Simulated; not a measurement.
# CH2FOSi (SMILES [CH]=[Si](O)F) (doublet): what the fields show

The calculation's input:

```
crystal:
  periodic: [false, false, false]
  atoms:
    - { symbol: C, position_ang: [-0.47483, 1.32482, -0.5534] }
    - { symbol: Si, position_ang: [-0.16646, -0.35303, -0.10286] }
    - { symbol: O, position_ang: [1.02491, -0.66876, 0.93545] }
    - { symbol: F, position_ang: [-0.63332, -1.87629, -0.3397] }
    - { symbol: H, position_ang: [-1.29895, 1.53387, -1.23551] }
    - { symbol: H, position_ang: [1.21197, -1.56528, 1.19437] }
magnetization:
  spin_polarized: true
  initial_magnetization: 1
basis:
  gaussian: { orbitals: "6-31G*" }
hamiltonian:
  xc: { name: BHLYP }
  dispersion: d4
relax:
  f_tol: 0.015
  max_steps: 40
output:
  orbitals: {}
```

Run with:

```sh
dft run input.yaml --threads 1 --pin off --max-ram 2048MiB --backend cpu --events-out ev --progress --plain --runs-dir out
```

The fields are those of the run's last geometry, not of the input's.

The calculation used an electronic-structure code, UKS BHLYP-D4/6-31G*.

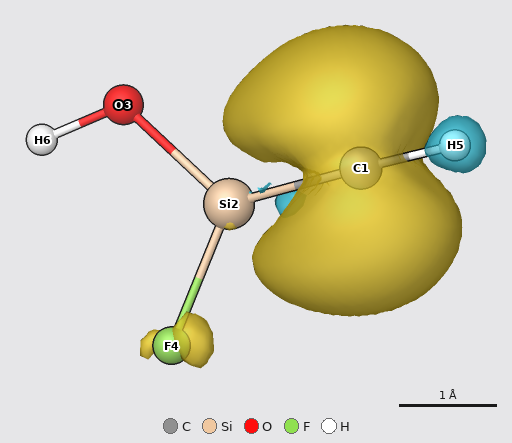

Figure 1. Isosurfaces of the spin density at +0.03 (yellow) and −0.03 e/Å³ (cyan), seen at a tilt.

> Where is the unpaired spin?

The unpaired spin (1 electron) lies mostly on C1 (about 0.8) and Si2 (about 0.1), in electrons by Hirshfeld's partition.

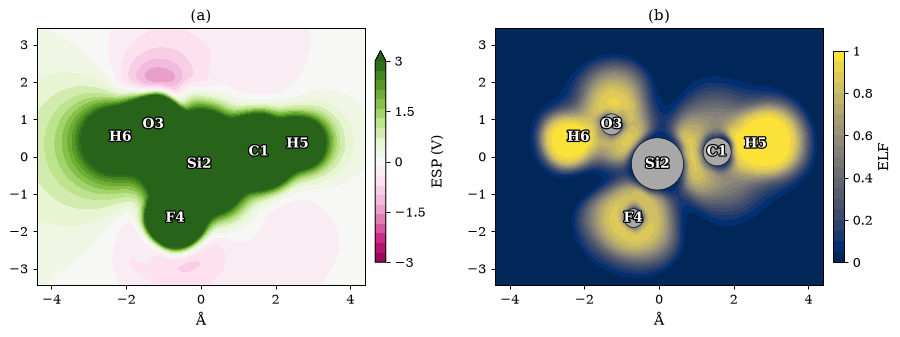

Figure 2. (a) molecular electrostatic potential; (b) ELF on the molecular plane. Grey discs cover the atomic cores in the ELF map.

> Interpret the plot.

The section cuts through C, Si, O, F and H sites.
Si–F (1.59 Å): the ELF peaks at about 0.85 in the valence shell of F, 0.6 Å from its nucleus, and is about 0.45 at the midpoint.
Si–O (1.62 Å): the ELF peaks at about 0.85 between the atoms; a short, strongly polar bond.
C–Si (1.63 Å): the ELF peaks at about 0.85 between the atoms, as expected for localised, covalent bonding.
O–H (0.96 Å): the ELF climbs to about 1 towards the hydrogen, as it does in any bond to H; a covalent bond by its length.
C–H (1.06 Å): the ELF climbs to about 1 towards the hydrogen: a covalent bond by its length.
The ELF also peaks beside F4 and O3, away from the bonds: non-bonding electrons, paired or unpaired.
In this plane, outside the dense part of the molecule, the potential is most negative (−1.5 V) near O3.

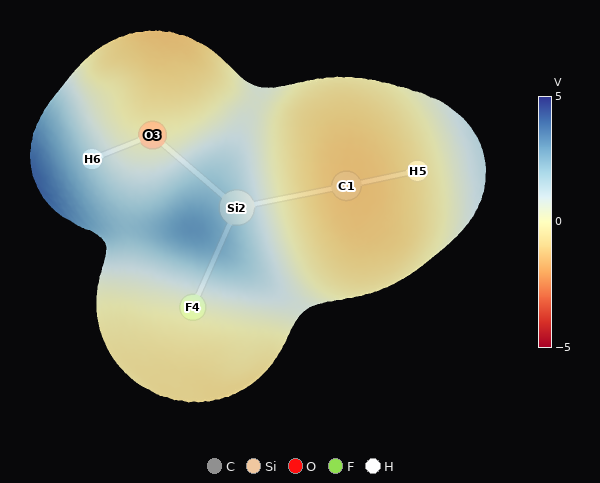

Figure 3. The electrostatic potential painted on the density surface at 0.004 e/bohr³, seen across its widest extent; red is negative and blue positive.

> Describe the electrostatic potential map.

The most negative region (about −1.3 V) lies over C1 and O3, the most positive (about +4.1 V) over H6.

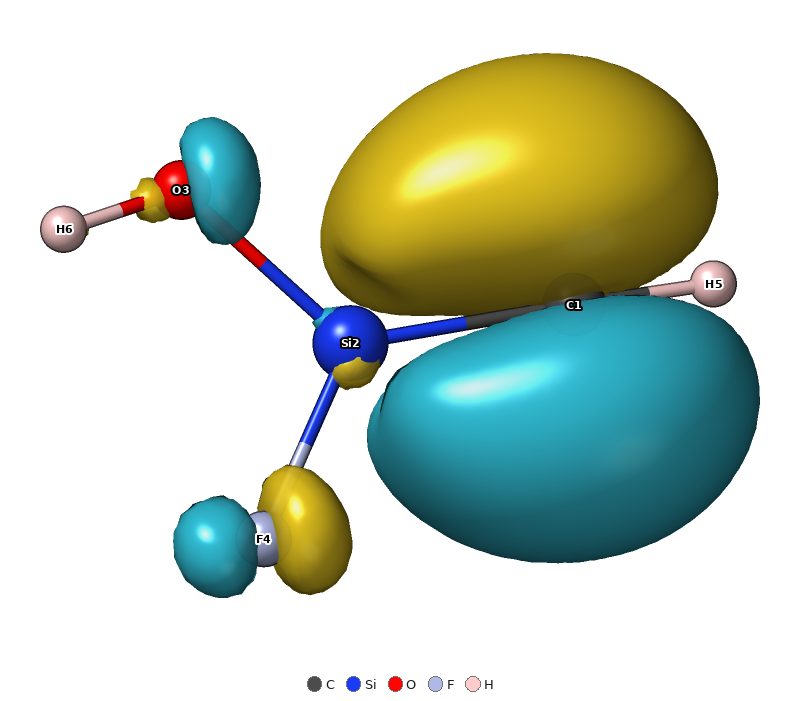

Figure 4. The HOMO−1 (α) at ±0.1 Å⁻³ᐟ² (yellow and cyan are the two phases), seen at a tilt.

> What is the character of this orbital?

It lies mainly on C1 (about 70 %) and Si2 (about 20 %). Its energy is −8.33 eV.

The BHLYP-D4/6-31G* relaxation behind this (6 atoms in its input) took 80 s (wall time) on one thread of Arm Neoverse V1, with a peak memory of 0.16 GiB. The host was shared, and the program was a development build.
